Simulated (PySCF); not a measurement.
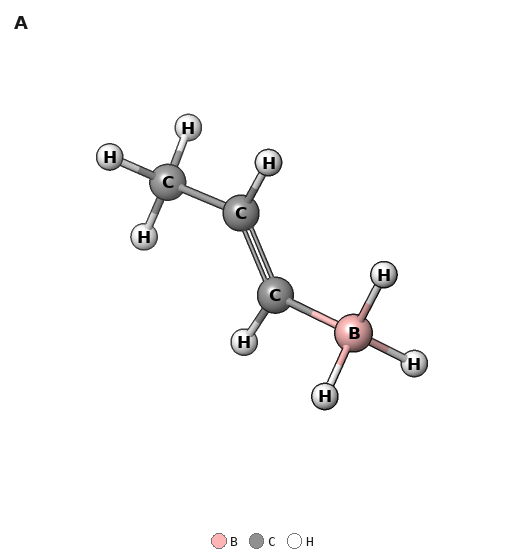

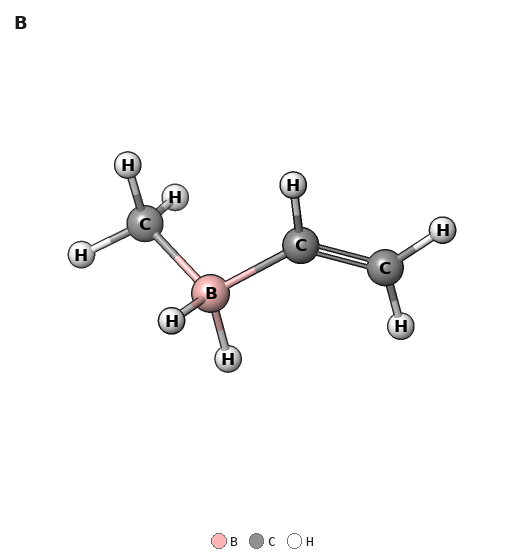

2 stationary structures of one formula. The species has charge −1 and is a spin singlet. Geometries: PBE0-D3(BJ)/def2-SVP. Electronic energies: ωB97X-D/def2-SVPD (PySCF 2.14.0), without zero-point energy. No frequency run is at hand to confirm each as a minimum. Each is one conformer, not always the lowest.

> How are they related?

They are constitutional isomers of C3H8B(-): A `[BH3-]/C=C/C`, B `C=C[BH2-]C`.

> Which structure is the most stable?

B is lowest; A lies 13.1 kJ/mol above it.

Of two timed runs behind this (TDDFT wB97X-D/def2-SVPD; inputs of 12 atoms), the shorter took 33 s of wall time and the longer 76 s, on one thread (processor not recorded).
